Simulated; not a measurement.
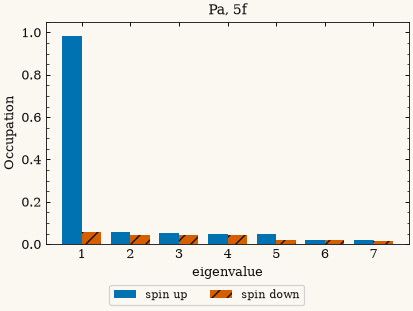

Write a caption with the findings.

Eigenvalues of the local occupation matrix of the f shell (Löwdin-orthogonalised atomic projectors). System: PaS, space group Pm-3m, 2 atoms in the cell, CsCl type. DFT PBE+U, scalar-relativistic, plane waves, PAW, Ueff = 3 eV on Pa f, spin-polarised, 6×6×6 k mesh, Gaussian smearing of 0.05 eV.

Counting eigenvalues over 0.6 as filled, Pa has 1 filled f state (f¹), 1 up and 0 down; the eigenvalues sum to 1.5. The small eigenvalues come from mixing with neighbours' orbitals.

The structure was built from a prototype or by substitution, so it need not be a known phase. The shell occupations typed at the start changed during the run. The k mesh is coarse for this system. Spin-orbit coupling is left out, which matters for Pa. Open shells can settle in several states, and this one need not be the lowest.

Run time: the PBE+U single point behind this (2 atoms in its input) took 89 s (wall time) on 2 threads (processor not recorded). The program was a development build.
